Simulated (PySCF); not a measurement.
NMR shielding calculation of C3H12Si3

The run: NMR shielding calculation of C3H12Si3, SMILES [SiH3][SiH2][SiH2]C1CC1. Method and program: GIAO PBE0/ANO-RCC-VDZP NMR shielding, non-relativistic, IEF-PCM cyclohexane (PySCF 2.14.0).

The geometry comes from this level: GFN2-xTB. It belongs to a series of runs on one base structure; here: solvent cyclohexane; PBE0/ANO-RCC-VDZP; conv 1e-08. Figures and captions count atoms from 1; the log counts them from 0 in places.

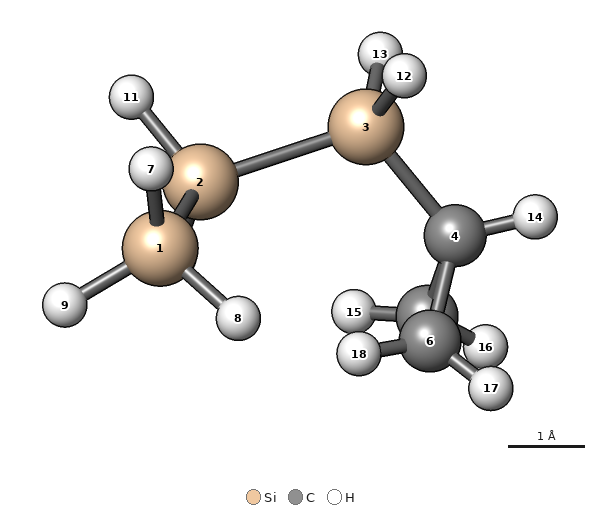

Fig. 1: The structure as given in the input (ball-and-stick view, seen at a tilt; atoms are numbered from 1 in the order of the input).

Input:
```
{"job": {"kind": "nmr", "xc": "PBE0", "basis": "ANO-RCC-VDZP", "solvent": "cyclohexane", "pop": false, "scf": {"conv": 1e-08}}, "charge": 0, "multiplicity": 1}
Si     2.847792    -0.776153    -0.006383
Si     1.395315     0.885184     0.696470
Si    -0.332452     1.431583    -0.752007
C     -1.750972     0.191265    -0.651040
C     -2.264515    -0.261926     0.685979
C     -1.509440    -1.214573    -0.179128
H      3.756679    -0.298064    -1.050911
H      2.131260    -1.921832    -0.577911
H      3.692042    -1.318554     1.061178
H      0.850617     0.519626     2.017965
H      2.162708     2.107266     0.993261
H      0.121236     1.428377    -2.153053
H     -0.929014     2.758038    -0.527978
H     -2.508920     0.287013    -1.420781
H     -1.779721     0.112200     1.575987
H     -3.327825    -0.409162     0.808878
H     -2.053447    -2.017825    -0.655308
H     -0.510102    -1.496144     0.123126
```

The first line tells a small driver script what to run in PySCF; the rest is the geometry in Å.

Hardware: 1 CPU thread, shared host.

Launched with:
```bash
OMP_NUM_THREADS=1 python <driver script> task.json out
```

What the program printed:
```
final grid: 133872 points
cycle   1  E = -989.1022096696  dE =  3.224e-01  |g| = 3.187e-01  |ddm| = 5.329e+00
cycle   2  E = -989.0944918584  dE =  7.718e-03  |g| = 3.684e-01  |ddm| = 7.468e-01
cycle   3  E = -989.1315044201  dE = -3.701e-02  |g| = 3.308e-02  |ddm| = 4.419e-01
cycle   4  E = -989.1317543676  dE = -2.499e-04  |g| = 1.347e-02  |ddm| = 4.598e-02
cycle   5  E = -989.1318011245  dE = -4.676e-05  |g| = 4.360e-03  |ddm| = 1.692e-02
cycle   6  E = -989.1318059300  dE = -4.806e-06  |g| = 6.491e-04  |ddm| = 4.705e-03
cycle   7  E = -989.1318060804  dE = -1.504e-07  |g| = 1.760e-04  |ddm| = 1.073e-03
cycle   8  E = -989.1318060911  dE = -1.064e-08  |g| = 2.069e-05  |ddm| = 2.269e-04
cycle   9  E = -989.1318060912  dE = -1.521e-10  |g| = 7.471e-06  |ddm| = 3.946e-05
converged SCF energy = -989.1318060912

GIAO shielding tensors (ppm)
atom      isotropic    diamagn.    paramagn.     s11        s22        s33       span
  0 Si     518.759     888.953    -370.194    502.672    512.139    541.465     38.794
  1 Si     537.513     891.334    -353.820    526.886    533.137    552.516     25.630
  2 Si     465.801     891.269    -425.468    419.657    457.053    520.693    101.035
  3 C      198.278     242.816     -44.539    164.921    192.930    236.982     72.061
  4 C      189.922     245.286     -55.365    161.028    184.682    224.055     63.027
  5 C      187.846     245.192     -57.345    156.823    183.150    223.566     66.744
  6 H       28.183      29.145      -0.962     24.946     25.709     33.894      8.948
  7 H       28.197      31.815      -3.617     24.286     27.823     32.483      8.197
  8 H       28.063      28.627      -0.563     24.735     25.353     34.103      9.368
  9 H       28.529      32.241      -3.712     24.488     27.925     33.175      8.686
 10 H       28.501      29.166      -0.665     24.574     25.972     34.956     10.383
 11 H       27.343      31.633      -4.290     24.223     25.295     32.510      8.287
 12 H       27.286      30.041      -2.755     23.314     25.367     33.178      9.863
 13 H       31.676      30.285       1.391     24.245     27.406     43.376     19.131
 14 H       31.483      33.777      -2.295     24.565     29.948     39.935     15.370
 15 H       31.011      29.695       1.316     24.885     26.117     42.031     17.145
 16 H       30.967      30.918       0.049     24.771     26.322     41.808     17.037
 17 H       31.671      36.098      -4.426     24.053     29.723     41.238     17.185
```

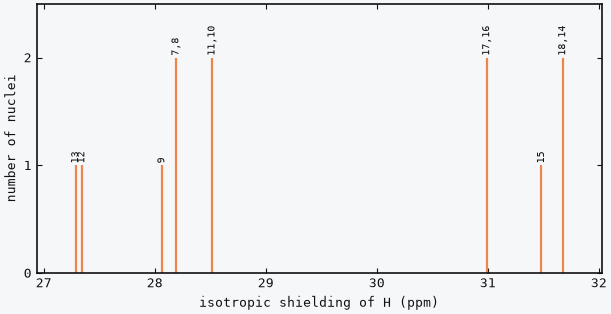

Fig. 2: Isotropic shieldings of the hydrogen nuclei in this fixed geometry, labelled by atom number; shielding grows to the right, so chemical shift grows to the left. The least shielded is H13 (27.3 ppm), the most shielded H14 (31.7 ppm).

Summary:

| quantity | value |
| --- | --- |
| outcome | converged |
| total energy | −989.131806 hartree |
| HOMO | −8.03 eV |
| LUMO | −0.19 eV |
| dipole moment | 0.87 D |
| isotropic shielding, Si | 465.8 to 537.5 ppm |
| isotropic shielding, C | 187.8 to 198.3 ppm |
| isotropic shielding, H | 27.3 to 31.7 ppm |
| wall time | 45 s |
| peak memory | 0.92 GiB |

Settings chosen away from the usual ones: solvent cyclohexane; PBE0/ANO-RCC-VDZP; conv 1e-08.

Hardware used: one thread of Intel Xeon Platinum 8488C. The machine was shared with other jobs.
